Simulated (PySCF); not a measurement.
## C$_{2}$H$_{6}$O$_{3}$S: single-point calculation

The run: single-point calculation of C$_{2}$H$_{6}$O$_{3}$S (Sulfurous acid, dimethyl ester), SMILES COS(=O)OC. Method and program: PBE0/def2-TZVP single-point energy, IEF-PCM chloroform (PySCF 2.14.0).

The geometry comes from this level: PBE0-D3(BJ)/def2-SVP.

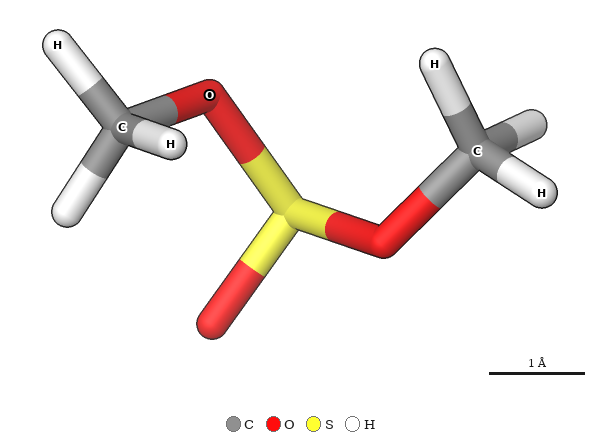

**Figure 1.** The input geometry (stick view, seen at a tilt). Bond lengths as drawn: C–H 1.10 Å, C–O 1.41 to 1.42 Å and O–S 1.46 to 1.66 Å.

**Input file**
```
{"job": {"xc": "PBE0", "basis": "def2-TZVP", "solvent": "chloroform", "kind": "sp"}, "charge": 0, "multiplicity": 1}
C     -1.881770    -0.149117     0.338777
O     -0.979026     0.840824    -0.112739
S     -0.241189     0.506989    -1.563922
O      0.551804     1.707305    -1.806077
O      0.761508    -0.692285    -1.044359
C      1.834547    -0.315820    -0.189287
H     -2.447190     0.294141     1.168971
H     -2.591123    -0.447369    -0.453239
H     -1.351409    -1.046900     0.696760
H      2.536525    -1.159603    -0.186513
H      1.472344    -0.125612     0.833228
H      2.336179     0.586760    -0.571099
```

The first line tells a small driver script what to run in PySCF; the rest is the geometry in Å.

Run on 1 CPU thread, shared host.

Run as:
```bash
OMP_NUM_THREADS=1 python <driver script> task.json out
```

**Log**
```
coarse grid: 10776 points
cycle   1  E = -703.1442411230  dE =  1.020e+00  |g| = 1.026e+00  |ddm| = 2.779e+00
cycle   2  E = -702.7229392264  dE =  4.213e-01  |g| = 1.826e+00  |ddm| = 1.601e+00
cycle   3  E = -703.3160675989  dE = -5.931e-01  |g| = 2.403e-01  |ddm| = 1.131e+00
cycle   4  E = -703.3247445219  dE = -8.677e-03  |g| = 1.083e-01  |ddm| = 1.879e-01
cycle   5  E = -703.3267694027  dE = -2.025e-03  |g| = 1.163e-02  |ddm| = 6.534e-02
cycle   6  E = -703.3267954073  dE = -2.600e-05  |g| = 2.960e-03  |ddm| = 9.745e-03
cycle   7  E = -703.3267969870  dE = -1.580e-06  |g| = 1.045e-03  |ddm| = 2.036e-03
final grid: 100024 points
cycle   8  E = -703.3251743543  dE = -4.127e-05  |g| = 1.194e-02  |ddm| = 3.343e-02
cycle   9  E = -703.3251550500  dE =  1.930e-05  |g| = 1.568e-02  |ddm| = 1.343e-02
cycle  10  E = -703.3251985056  dE = -4.346e-05  |g| = 1.937e-03  |ddm| = 8.071e-03
cycle  11  E = -703.3251991230  dE = -6.174e-07  |g| = 4.269e-04  |ddm| = 1.302e-03
cycle  12  E = -703.3251991548  dE = -3.176e-08  |g| = 1.592e-04  |ddm| = 2.745e-04
cycle  13  E = -703.3251991589  dE = -4.122e-09  |g| = 4.368e-05  |ddm| = 1.040e-04
cycle  14  E = -703.3251991593  dE = -3.454e-10  |g| = 9.040e-06  |ddm| = 2.708e-05
```

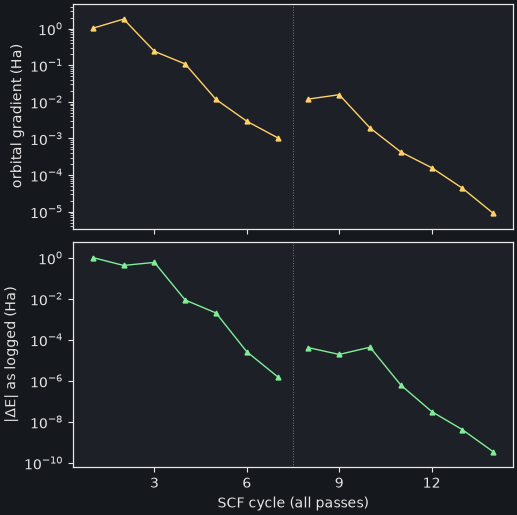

**Figure 2.** Convergence of the self-consistent field: orbital gradient and size of the energy change against the SCF cycle. The dotted line marks the change from a coarse to the final integration grid. The first 7 cycles use a coarse grid, the final grid takes over at cycle 8, and the field converges after 14 cycles in all.

```
converged SCF energy = -703.3251991593
```

**Results in brief**

| quantity | value |
| --- | --- |
| outcome | converged |
| total energy | −703.325199 hartree |
| HOMO | −8.13 eV |
| LUMO | 0.05 eV |
| dipole moment | 3.77 D |
| wall time | 11 s |
| peak memory | 0.92 GiB |

Hardware: one thread of Arm Neoverse V2. The machine was shared with other jobs.
